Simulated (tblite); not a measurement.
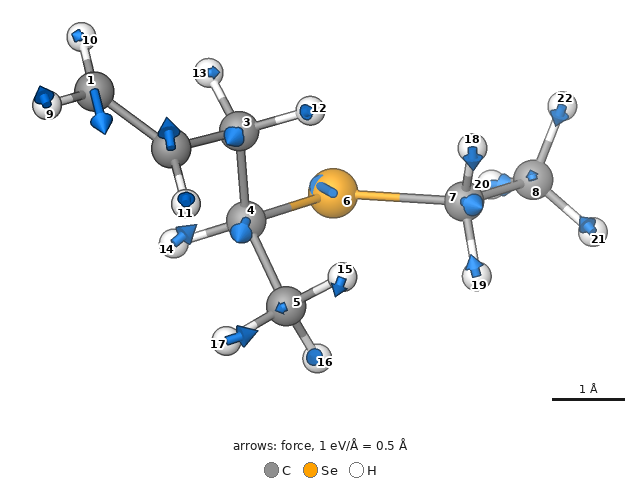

Starting geometry of C₇H₁₄Se with the computed forces as blue arrows. The picture is a ball-and-stick view, seen at a tilt.

The calculation used GFN2-xTB geometry optimisation, gas phase (tblite). 

Is this structure relaxed? If not, where do the atoms go?

Answer. It isn't relaxed: the largest force vector, on the Se atom, is 1.88 eV/Å. The final displacements have little in common with the starting forces (cosine between the two patterns 0.25). Over 102 geometry steps the energy falls by 55.0 kJ/mol. The largest move after the best rigid fit is that of an H atom, 0.89 Å. Largest moves by element: H 0.89 Å, Se 0.20 Å, C 0.19 Å. Near-neighbour distances that change, for instance: C–Se 1.927 → 2.000 Å, C–Se 1.935 → 1.980 Å, C–H 1.117 → 1.088 Å, C–C 1.514 → 1.497 Å. Bond angles that change, for instance: Se–C–H 112.1° → 102.2°, C–Se–C 108.9° → 100.0°, H–C–H 123.8° → 116.3°. Among other motions, groups turn about C–C by about 45°. Cost: 1.3 s on 1 thread of Intel(R) Xeon(R) Processor @ 2.70GHz (shared host).
